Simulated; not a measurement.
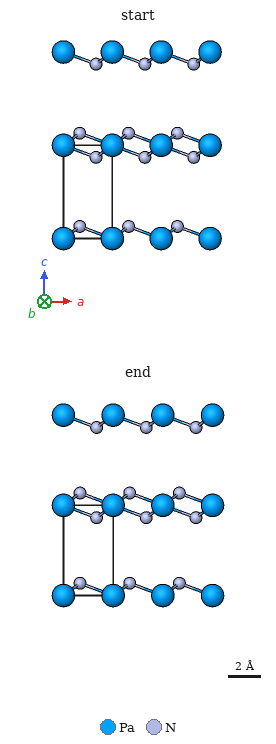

The structure of crystalline PaN₂ (built on the CdI2 type) (coarse preliminary run) before (top) and after (bottom) a relaxation, at one scale.

A ball-and-stick model of the cell of the calculation, repeated 3 × 1 × 2 with one cell outlined, seen along the b axis.

Case: volume 21.427 Å^3/atom.

Method: DFT LDA, scalar-relativistic, plane waves, PAW. (plane-wave cutoff 420 eV; k-point mesh 6 × 6 × 4; occupations gaussian; smearing width 0.05 eV; collinear spin; cell relaxed at fixed volume; force threshold 0.04 eV/Å; at most 40 steps)

**What changed between the two?**

The largest moves relative to the cell, 0.039 Å, are those of N atoms. Pa stays in place. The drawn cell changes at constant volume: a = b 3.554 → 3.614 Å (+1.7 %), c 5.875 → 5.682 Å (−3.3 %). Some distances before and after: Pa–Pa 3.554 → 3.614 Å, N–Pa 2.189 → 2.226 Å. The space group stays P-3m1 (No. 164). The energy falls by 23.9 meV per atom in 3 accepted moves (4 points after the start). Largest force component: 0.48 eV/Å at the start, 0.00081 eV/Å at the end. Pressure: 6.58 GPa at the start and −0.27 GPa at the end. At 1 point the geometry stayed and the basis and grid were re-selected for the new cell (energy shift of 0.6 meV per atom at most each time). The program noted that the starting moments weren't kept. The run took roughly 40 core-seconds on a shared host.
